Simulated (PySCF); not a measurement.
**NMR shielding calculation, with input and output: C$_{2}$H$_{3}$Al**

C$_{2}$H$_{3}$Al (ethynylalumane), SMILES C#[C][AlH2], computed with GIAO PBE0/pcSseg-1 NMR shielding, non-relativistic, gas phase (PySCF 2.14.0).

The geometry comes from this level: GFN2-xTB, MD frame at 2700 fs, 600 K. Figures and captions count atoms from 1; the log counts them from 0 in places.

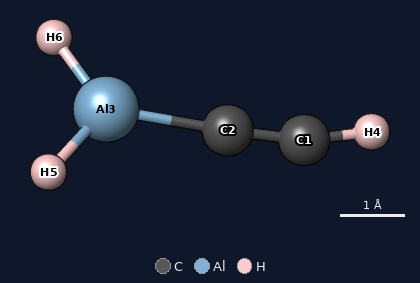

Figure 1. The input geometry (ball-and-stick view, seen at a tilt; atoms are numbered from 1 in the order of the input). Sticks mark near contacts. Bond lengths as drawn: Al–C 1.97 Å, Al–H 1.54 to 1.57 Å, C–C 1.24 Å and C–H 1.11 Å.

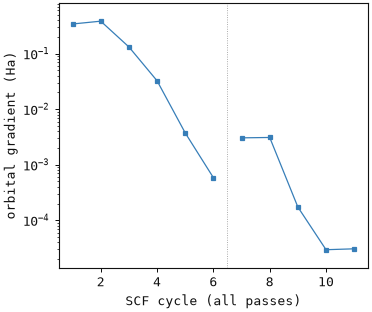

Figure 2. Convergence of the self-consistent field: orbital gradient against the SCF cycle. The dotted line marks the change from a coarse to the final integration grid. The first 6 cycles use a coarse grid, the final grid takes over at cycle 7, and the field converges after 11 cycles in all.

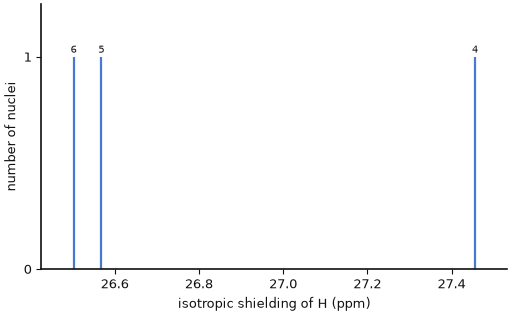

Figure 3. Isotropic shieldings of the hydrogen nuclei in this fixed geometry, labelled by atom number; shielding grows to the right, so chemical shift grows to the left. The least shielded is H6 (26.5 ppm), the most shielded H4 (27.5 ppm).

The input that produced these results follows, with the program's output.

Input file
```
{"job": {"kind": "nmr", "xc": "PBE0", "basis": "pcSseg-1", "pop": false}, "charge": 0, "multiplicity": 1}
C     -2.350078    -1.311017     0.045774
C     -2.846779    -0.409963    -0.643815
Al    -3.481572     1.036931    -1.813411
H     -1.703107    -1.934334     0.689607
H     -4.986613     1.146970    -2.230685
H     -2.613203     2.088522    -2.533325
```

The first line tells a small driver script what to run in PySCF; the rest is the geometry in Å.

Command:
```bash
OMP_NUM_THREADS=1 python <driver script> task.json out
```

Output
```
coarse grid: 5656 points
cycle   1  E = -320.0719063246  dE = -5.953e-03  |g| = 3.424e-01  |ddm| = 2.276e+00
cycle   2  E = -320.0635908113  dE =  8.316e-03  |g| = 3.848e-01  |ddm| = 8.069e-01
cycle   3  E = -320.1004837186  dE = -3.689e-02  |g| = 1.322e-01  |ddm| = 3.983e-01
cycle   4  E = -320.1048366400  dE = -4.353e-03  |g| = 3.249e-02  |ddm| = 1.008e-01
cycle   5  E = -320.1051376257  dE = -3.010e-04  |g| = 3.737e-03  |ddm| = 3.231e-02
cycle   6  E = -320.1051417930  dE = -4.167e-06  |g| = 5.843e-04  |ddm| = 5.027e-03
final grid: 50424 points
cycle   7  E = -320.1236565265  dE = -5.734e-06  |g| = 3.048e-03  |ddm| = 1.257e-02
cycle   8  E = -320.1236564144  dE =  1.121e-07  |g| = 3.095e-03  |ddm| = 6.305e-03
cycle   9  E = -320.1236593035  dE = -2.889e-06  |g| = 1.728e-04  |ddm| = 3.135e-03
cycle  10  E = -320.1236593080  dE = -4.521e-09  |g| = 2.946e-05  |ddm| = 1.920e-04
cycle  11  E = -320.1236593080  dE =  7.549e-11  |g| = 3.058e-05  |ddm| = 3.731e-05
converged SCF energy = -320.1236593080

GIAO shielding tensors (ppm)
atom      isotropic    diamagn.    paramagn.     s11        s22        s33       span
  0 C       70.106     268.166    -198.060    -21.239    -12.166    243.722    264.961
  1 C       81.342     256.949    -175.607    -22.186    -14.676    280.888    303.074
  2 Al     327.977     793.743    -465.766    221.668    353.347    408.914    187.246
  3 H       27.455      31.212      -3.756     22.765     23.277     36.325     13.560
  4 H       26.568      26.458       0.110     24.381     24.772     30.552      6.171
  5 H       26.502      28.998      -2.496     24.480     24.650     30.377      5.897
```

Results in brief

```tsv
quantity	value
outcome	converged
total energy	−320.123659 hartree
HOMO	−7.98 eV
LUMO	−1.96 eV
dipole moment	0.98 D
isotropic shielding, C	70.1 to 81.3 ppm
isotropic shielding, Al	328.0 ppm
isotropic shielding, H	26.5 to 27.5 ppm
hardware	1 CPU thread, shared host
wall time	1.8 s
peak memory	0.34 GiB
```

Hardware: one thread of Arm Neoverse V1. The machine was shared with other jobs.
